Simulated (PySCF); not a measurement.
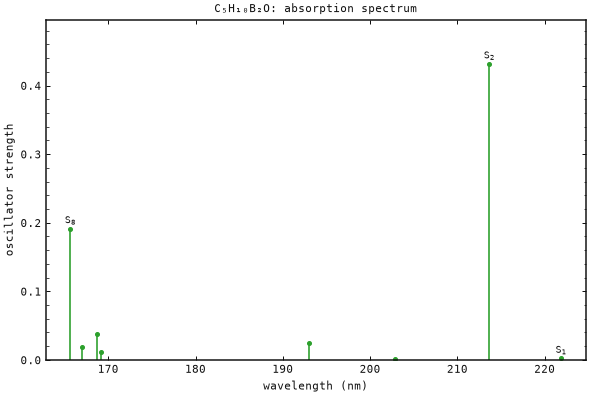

Computed absorption of C₅H₁₀B₂O, SMILES BOB/C=C\CC=C. Vertical TDDFT excitations, ωB97X-D/def2-SVPD, PySCF 2.14.0, at a GFN2-xTB geometry (no frequency check), gas phase. Only the first 8 singlet excitations are included.

Q: Which of the computed transitions is the brightest, and what character does the calculation give it?

A: S2 at 5.80 eV (214 nm), f = 0.431, mainly HOMO → LUMO (81 %).

Q: Where is the lowest singlet, and is it bright?

A: S1 lies at 5.59 eV (222 nm) with f = 0.002, mainly HOMO−2 → LUMO (66 %); it is dark or nearly so.

Q: List the transitions behind the spectrum.

A:
```
state  E (eV)  λ (nm)      f          main character
   S1    5.59     222  0.002    HOMO−2 → LUMO (66 %)
   S2    5.80     214  0.431      HOMO → LUMO (81 %)
   S3    6.11     203  0.001  HOMO−3 → LUMO+1 (57 %)
   S4    6.43     193  0.024    HOMO−1 → LUMO (57 %)
   S5    7.33     169  0.012    HOMO−3 → LUMO (43 %)
   S6    7.35     169  0.038    HOMO → LUMO+1 (60 %)
   S7    7.42     167  0.019    HOMO−4 → LUMO (37 %)
   S8    7.48     166  0.191    HOMO → LUMO+2 (32 %)
```

Caveats: the tight-binding geometry is rougher than a DFT one and adds to the error; one conformer of a flexible molecule; core orbitals are frozen in the response.

The TDDFT wB97X-D/def2-SVPD run behind this (18 atoms in its input) took 1.8 min (wall time) on one thread of Arm Neoverse N1, with a peak memory of 1.1 GiB. The host was shared, so the time is rough.
